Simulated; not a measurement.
**Run report: HN2Cl, molecular dynamics (part 5 of 5)**

The same run, continued: HN2Cl (disordered cell, 12 atoms in the cell); DFT PBE-D3(BJ), scalar-relativistic, plane waves, PAW, no spin polarisation; cutoff 420 eV, 1×1×1 k-mesh, Fermi–Dirac smearing of 0.02 eV. One setting was made poor on purpose. It belongs to a series of runs on one base structure; here: dynamics from the last frame of the run before.

Geometry of the input (Å; fractional positions):
```
6.8894  0.0000  0.0000
0.0000  6.8894  0.0000
0.0000  0.0000  6.8894
Cl 0.3626  0.7525  0.1854
H  0.2227  0.8751  0.2409
Cl 0.3166  0.2490  0.0977
H  0.1979  0.2929  -0.0461
Cl 0.0573  0.5434  0.5507
H  0.1499  0.6759  0.6479
N  0.4968  0.6227  0.7369
N  0.6233  0.5376  0.7088
N  0.7853  0.1834  0.0235
N  0.8434  0.1471  0.1654
N  0.6716  1.1085  0.5890
N  0.5452  1.0606  0.6725
```

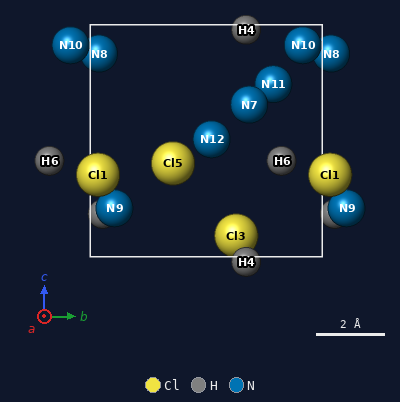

The geometry at step 180 of the log (spheres-only view of the cell of the calculation, along the a axis; atoms are numbered from 1 in the order of the input).

## Trajectory as extended XYZ, continued
```
12
Lattice="6.8894 0.0000 0.0000 0.0000 6.8894 0.0000 0.0000 0.0000 6.8894" Properties=species:S:1:pos:R:3:forces:R:3 step=156 time_fs=468.0 energy=-5577.14318 temperature=9565.0
Cl    0.4757    6.5633    2.7503   -0.3390   1.3591  -1.2324
H    -0.9984    6.5600    0.8629   -0.6543   3.7062  -0.0367
Cl    3.9470    3.8535    0.9850   17.4099   1.6473  -5.7897
H     2.9863    3.7566   -5.5845  -17.3261  -1.7550   5.8181
Cl    1.1955    2.7387    2.7973   -0.0380  -0.4838  -0.0372
H    -3.3092    7.1986    2.6521   -0.3683  -2.6445   2.3039
N    12.6878   -1.3824    3.9940   -5.9709   0.8892   1.7456
N    -3.2071    7.0512    7.2481   -0.1749   0.4853   0.9843
N     5.6705    0.8733    0.8914    1.1688  -4.4572   1.1063
N     3.6179   -0.1105   -0.7035   -0.1300   0.0529  -0.5893
N     4.5862    5.7757    4.0139    2.1676  -1.2464  -3.1071
N     3.3437    5.9586    3.6457    4.2551   2.4469  -1.1658
12
Lattice="6.8894 0.0000 0.0000 0.0000 6.8894 0.0000 0.0000 0.0000 6.8894" Properties=species:S:1:pos:R:3:forces:R:3 step=159 time_fs=477.0 energy=-5574.41714 temperature=473203.1
Cl    0.4460    6.6212    2.7203   -1.1620   1.6976  -1.1079
H    -1.4793    7.1337    0.4702    0.5929  -1.0320  -0.6018
Cl    4.0954    4.0518    0.9260   -3.1663   0.2436  -0.4149
H     2.3426    4.4347   -6.2354    3.5221  -1.0298   0.5137
Cl    1.1740    2.6735    2.8164    0.2256  -0.0939  -0.0207
H    -4.5130   11.4700   -1.2771    1.9944   0.7100  -1.7329
N    12.6514   -1.4065    3.8366   -0.0082   0.2018   0.2116
N    -3.3483    6.9271    7.3329   -1.4516  -2.3620  -8.5112
N     5.6899    1.0027    1.0878    1.2028   0.4695   1.8671
N     3.4531   -0.2947   -0.7054    0.4018   3.6186   8.8743
N     4.6960    5.8521    4.1640   -1.5240  -3.4930  -0.0475
N     3.6456    4.8076    4.2658   -0.6275   1.0696   0.9702
12
Lattice="6.8894 0.0000 0.0000 0.0000 6.8894 0.0000 0.0000 0.0000 6.8894" Properties=species:S:1:pos:R:3:forces:R:3 step=163 time_fs=489.0 energy=-5574.24765 temperature=220557.6
Cl    0.4046    6.7320    2.6556    0.1699   1.7671  -0.9065
H    -1.5246    7.9555    0.3051    0.4047  -0.3749  -0.7278
Cl    4.1677    4.2614    0.8394    8.4105  -4.8574   4.5880
H     3.2709    4.6434   -6.5508   -8.2019   2.9702  -4.5791
Cl    1.1600    2.6074    2.8087   -0.3050  -0.4555   0.0375
H    -7.6156   28.7987  -16.0658   -0.2998   0.3038   0.1017
N    12.5592   -1.4852    3.7309   -3.8897   0.3552   2.2386
N    -3.5533    6.7971    7.3635   -0.8175  -1.0347  -5.0900
N     5.7689    1.0821    1.3453   -0.3298   0.5583   0.1951
N     3.2492   -0.4212   -0.6342   -0.2465   2.0226   5.1636
N     4.7437    5.8183    4.2453    3.2110  -1.5112  -2.0120
N     4.2967    1.8139    6.5287    1.8941   0.2565   0.9909
12
Lattice="6.8894 0.0000 0.0000 0.0000 6.8894 0.0000 0.0000 0.0000 6.8894" Properties=species:S:1:pos:R:3:forces:R:3 step=166 time_fs=498.0 energy=-5577.91956 temperature=141233.9
Cl    0.3946    6.8270    2.6021    1.1338   0.9952  -0.0748
H    -0.8438    8.4273    0.2983   -0.5609  -0.8999   3.7736
Cl    4.2542    4.3194    0.8166   -1.1107  -0.7643  -1.0601
H     3.1823    5.0130   -7.1811    1.6256  -1.0271   1.4143
Cl    1.1499    2.5660    2.7953    0.3421  -0.4973   0.1054
H    -9.5172   38.3586  -24.2280   -0.0914  -0.1012  -1.0102
N    12.4573   -1.5885    3.7133    1.6556  -2.2974  -1.5982
N    -3.6948    6.7503    7.3688   -3.6387   2.2704   0.4460
N     5.7391    1.1414    1.4470   -5.2600  -3.7788  -6.2587
N     3.0788   -0.4776   -0.5882   -1.0337  -1.1819  -1.1074
N     4.7772    5.7931    4.2675   -2.2399   1.9961   2.0090
N     4.7267    0.2082    7.8630    9.1782   5.2860   3.3611
12
Lattice="6.8894 0.0000 0.0000 0.0000 6.8894 0.0000 0.0000 0.0000 6.8894" Properties=species:S:1:pos:R:3:forces:R:3 step=169 time_fs=507.0 energy=-5576.56446 temperature=72922.1
Cl    0.4081    6.9273    2.5524   -1.2197  -0.4468  -0.2680
H    -0.2998    8.5069    1.1187   -3.0207  -1.5774   0.7533
Cl    4.3154    4.3502    0.7782    0.4164  -0.2426  -0.6088
H     3.5708    5.0403   -7.3677    1.1401  -0.8587   0.2245
Cl    1.1428    2.5196    2.7838    0.1369  -0.2923  -0.0079
H    -9.3858   45.8191  -28.9503   -0.2955   0.9228   0.6812
N    12.3674   -1.7174    3.7052    2.6496  -3.3350  -2.0595
N    -4.1931    6.8841    7.1857    0.3950  -1.6304  -3.7402
N     5.5352    1.0430    1.3432    2.5720   0.3862  -0.3249
N     2.8724   -0.6070   -0.6599   -1.2859   2.7807   3.6506
N     4.7881    5.7855    4.3016   -3.4606   1.2627   3.6383
N     5.3903   -0.8638    9.0358    1.9723   3.0307  -1.9385
12
Lattice="6.8894 0.0000 0.0000 0.0000 6.8894 0.0000 0.0000 0.0000 6.8894" Properties=species:S:1:pos:R:3:forces:R:3 step=173 time_fs=519.0 energy=-5581.26450 temperature=66266.7
Cl    0.4165    7.0377    2.5019    0.0001   0.2742   0.6651
H    -1.1834    8.1837    2.2210   -1.9882  -0.6858  -1.4219
Cl    4.3777    4.3645    0.7177    0.4504   0.3941  -1.9484
H     4.5599    4.8271   -7.4868   -0.3418  -0.5771   1.8911
Cl    1.1380    2.4514    2.7690   -0.3486  -0.0528  -0.0275
H    -8.0951   54.7361  -33.1053   -2.1265   3.8235  -0.0654
N    12.1741   -1.9759    3.8393    1.6964   7.8278   2.1696
N    -4.8743    7.0186    6.7266   -4.9791   7.7349   4.8578
N     5.4307    0.8935    1.2286    3.2148  -3.4196   1.7656
N     2.5181   -0.6371   -0.6598    4.5516  -7.4616  -4.9418
N     4.6503    5.7081    4.6077    2.8136  -5.5898  -4.3063
N     6.4937   -1.8309    9.9435   -2.9428  -2.2679   1.3620
12
Lattice="6.8894 0.0000 0.0000 0.0000 6.8894 0.0000 0.0000 0.0000 6.8894" Properties=species:S:1:pos:R:3:forces:R:3 step=176 time_fs=528.0 energy=-5576.46262 temperature=46600.9
Cl    0.4125    7.0993    2.4802   -2.4165  -1.3238  -1.1579
H    -2.2807    8.0380    2.0936    3.0991  -1.2749  -2.1496
Cl    4.4268    4.3576    0.6784    1.3094   0.4059  -2.1217
H     5.0572    4.7725   -7.5163   -0.9351  -0.7808   3.2913
Cl    1.1264    2.4120    2.7596   -1.3109   3.9543   1.2460
H    -7.4722   60.8576  -35.6846    0.4677  -0.1169   0.1702
N    11.9335   -2.0734    4.1752   -3.9141   3.9490   2.6604
N    -5.3084    7.1173    6.4330    2.5317  -3.0893  -0.8338
N     5.4905    0.7817    1.2667   -0.7921   0.5162   3.2342
N     2.2702   -0.6505   -0.6634   -2.7680   3.2714   0.8174
N     4.5112    5.5847    4.8797    3.4407  -3.9921  -4.5814
N     7.4073   -2.4737   10.1663    1.2880  -1.5190  -0.5751
12
Lattice="6.8894 0.0000 0.0000 0.0000 6.8894 0.0000 0.0000 0.0000 6.8894" Properties=species:S:1:pos:R:3:forces:R:3 step=180 time_fs=540.0 energy=-5579.21175 temperature=34674.4
Cl    0.3306    7.1263    2.4372   -2.1164  -4.5401   0.4437
H    -2.3583    7.2614    1.2740    2.0379  -0.7639   1.2956
Cl    4.4762    4.3394    0.6318    3.7643   0.2093  -0.9990
H     5.8943    4.6310   -7.0380   -3.6294  -0.8232   2.2831
Cl    1.0862    2.4617    2.7755   -1.3388  -3.3083  -2.3137
H    -6.5946   67.6865  -38.4867    0.7236   1.6767  -0.2189
N    11.6428   -2.1675    4.5198    6.4378 -12.3386 -10.8272
N    -5.7478    7.1544    6.0358    4.7290  -5.0885   1.4051
N     5.5746    0.7215    1.4423   -1.0904   1.7000  -1.7011
N     1.9088   -0.5786   -0.6086   -4.8550   5.1265  -1.4200
N     4.3808    5.4410    5.1279   -6.4472  12.8760   9.4709
N     8.4941   -3.2821   10.3789    1.7846   5.2741   2.5815
12
Lattice="6.8894 0.0000 0.0000 0.0000 6.8894 0.0000 0.0000 0.0000 6.8894" Properties=species:S:1:pos:R:3:forces:R:3 step=183 time_fs=549.0 energy=-5579.69073 temperature=1367675.9
Cl   -1.0842    6.4334    3.2537    0.0282   2.4918  -2.2295
H    -1.7250    6.6278    1.2842    1.1996   1.8022  -0.9728
Cl    4.5427    4.3208    0.6174   -0.5450  -0.6488   1.6107
H     5.7785    4.4545   -6.5327    0.5732  -0.0119  -0.1371
Cl    1.0497    2.4714    2.7626    2.0786   1.3722   1.6687
H    17.5018   83.4410  -55.0420    0.7337   0.1178   1.1387
N    11.5174   -2.3072    4.6283   -2.4993   5.2551   4.0217
N    -5.9646    7.1332    5.7985    3.2901  -3.3028   2.3875
N     5.6244    0.7367    1.4717   -1.3627  -3.7071   1.4004
N     1.6410   -0.4902   -0.5756   -3.3447   3.3470  -2.3209
N     4.2588    5.4661    5.3029    2.0697  -5.2479  -4.8556
N     9.1417   -3.6228   10.5792   -2.2214  -1.4676  -1.7120
12
Lattice="6.8894 0.0000 0.0000 0.0000 6.8894 0.0000 0.0000 0.0000 6.8894" Properties=species:S:1:pos:R:3:forces:R:3 step=186 time_fs=558.0 energy=-5572.74386 temperature=492535.2
Cl   -2.3393    5.8535    3.9556    1.8245   6.9541 -10.9243
H    -1.0571    6.6327    1.0402   -0.0120   1.0940   0.9511
Cl    4.5604    4.3023    0.6330    3.8861  -0.5808   1.5956
H     6.1157    4.2966   -6.2421   -3.8153  -0.1427   0.0282
Cl    1.0567    2.4954    2.7771    2.4839   1.2792   1.7202
H    39.2737   96.1743  -69.4470    0.2345  -0.8344  -0.0387
N    11.4189   -2.4234    4.7183    0.9850  -5.1170   2.1716
N    -6.0507    7.0902    5.7019   -5.4322   5.4230  -5.3134
N     5.6306    0.6875    1.5511    0.2672  -1.2978  -1.4495
N     1.4505   -0.4084   -0.5934    5.3954  -5.3967   5.3397
N     4.1728    5.4712    5.4010   -3.1094   0.1550   7.6406
N     9.4359   -3.8567   10.6380   -2.7076  -1.5358  -1.7212
12
Lattice="6.8894 0.0000 0.0000 0.0000 6.8894 0.0000 0.0000 0.0000 6.8894" Properties=species:S:1:pos:R:3:forces:R:3 step=190 time_fs=570.0 energy=-5570.69071 temperature=192778.8
Cl   -3.3503    5.5330    4.2512    0.2293  -0.5690  -1.7857
H    -0.5724    6.9462    1.0122   -0.2295   0.1205   0.2350
Cl    4.6143    4.2700    0.6991   -1.2882  -0.6470   2.2776
H     5.8309    4.0778   -6.0020    1.7805  -0.4609   0.5571
Cl    1.1191    2.5474    2.8335    3.7969   1.7427  -1.1153
H    57.2389  106.5886  -81.1411   -2.2080  -0.8681   0.3646
N    11.3685   -2.8269    4.8781   -2.5693   4.5156   1.8352
N    -6.1579    7.0977    5.5846    1.2019  -1.1577   1.3785
N     5.6561    0.6086    1.6189    0.3774   0.0811  -0.1378
N     1.3194   -0.3948   -0.5668   -1.3516   1.2482  -1.3865
N     3.9740    5.4773    5.9645    1.4239  -3.0070  -3.0499
N     9.5502   -4.1513   10.5303   -1.1632  -0.9984   0.8272
12
Lattice="6.8894 0.0000 0.0000 0.0000 6.8894 0.0000 0.0000 0.0000 6.8894" Properties=species:S:1:pos:R:3:forces:R:3 step=193 time_fs=579.0 energy=-5571.76064 temperature=109004.4
Cl   -3.8799    5.3778    4.3222    1.5378  -1.6047  -0.3793
H    -0.3918    7.1301    1.1419    0.5452   0.1568  -1.1454
Cl    4.6369    4.2334    0.7868    1.9468  -0.9911   1.9275
H     6.0088    3.8718   -5.7429   -1.8906   0.7187  -0.5286
Cl    1.2031    2.5948    2.8750   -0.6278  -0.1458  -0.5716
H    66.2122  112.0747  -87.3431   -0.2343  -0.1178   0.2838
N    11.2241   -2.8583    5.0712   -3.2228   6.0899   2.1939
N    -6.2096    7.1109    5.5016    4.3513  -4.8399   6.8319
N     5.6901    0.5832    1.6544   -1.3345   0.6825   2.0185
N     1.2369   -0.4010   -0.5302   -4.6746   5.0767  -6.6902
N     3.9698    5.3123    6.2141    1.9903  -4.2484  -3.3431
N     9.5281   -4.3564   10.4277    1.6130  -0.7768  -0.5975
12
Lattice="6.8894 0.0000 0.0000 0.0000 6.8894 0.0000 0.0000 0.0000 6.8894" Properties=species:S:1:pos:R:3:forces:R:3 step=197 time_fs=591.0 energy=-5574.79713 temperature=64475.0
Cl   -4.4017    5.1928    4.3745   -1.7991   0.3532  -2.7100
H    -0.2652    7.3631    1.2260    0.2334  -0.2961  -0.9200
Cl    4.6875    4.1724    0.9374    3.8991  -2.7554   6.2114
H     5.9384    3.7207   -5.6927   -0.9579  -0.1807   0.4083
Cl    1.2692    2.6436    2.9064   -1.1101   0.3445  -0.3927
H    75.2464  117.7637  -93.6894   -2.3864  -0.3066  -2.6391
N    10.9025   -2.5205    5.4496   -3.2043 -32.5581 -48.3779
N    -6.2259    7.0965    5.4579    1.9430  -2.6090   4.8940
N     5.7380    0.5909    1.7298    2.3746   0.7001   3.7140
N     1.0953   -0.3603   -0.5239   -2.4967   3.1672  -4.5114
N     4.0918    4.8641    6.2115    2.7041  34.4362  44.0914
N     9.5557   -4.6105   10.3141    0.8002  -0.2952   0.2319
12
Lattice="6.8894 0.0000 0.0000 0.0000 6.8894 0.0000 0.0000 0.0000 6.8894" Properties=species:S:1:pos:R:3:forces:R:3 step=200 time_fs=600.0 energy=-5570.93894 temperature=57364.5
Cl   -4.7208    5.0837    4.3719    3.9177  -0.8589   0.7768
H    -0.2003    7.4315    1.2024   -0.8979  -0.0515   0.7128
Cl    4.7475    4.0996    1.1184   -1.5255   0.2154  -0.0651
H     5.9741    3.4612   -5.6712    0.1639   0.1512  -0.5798
Cl    1.2906    2.6655    2.9050    0.7928  -0.9480   0.1512
H    80.2588  121.2618  -97.9383   16.4551   3.0030   7.5456
N    10.6608   -2.7824    4.9902  -19.5760  -2.0838  -8.5591
N    -6.2352    7.0809    5.4887   -4.4099   6.7142 -10.8569
N     5.8268    0.6284    1.8457    1.2482   0.6203  -0.6191
N     0.9767   -0.2962   -0.5537    3.8751  -6.0456  11.3236
N     4.1871    5.1364    6.7579    0.7721  -1.0668   0.3970
N     9.6076   -4.7773   10.2736   -0.8157   0.3506  -0.2271
```

The PBE-D3(BJ) dynamics run behind this (12 atoms in its input) took 8.9 min (wall time) on one thread of Arm Neoverse V1. Launch command: `dft run input.yaml --threads 1 --pin off --max-ram 3072MiB --backend cpu --events-out ev --progress --plain --runs-dir out`. The host was shared, so the time is rough. The program was a development build.
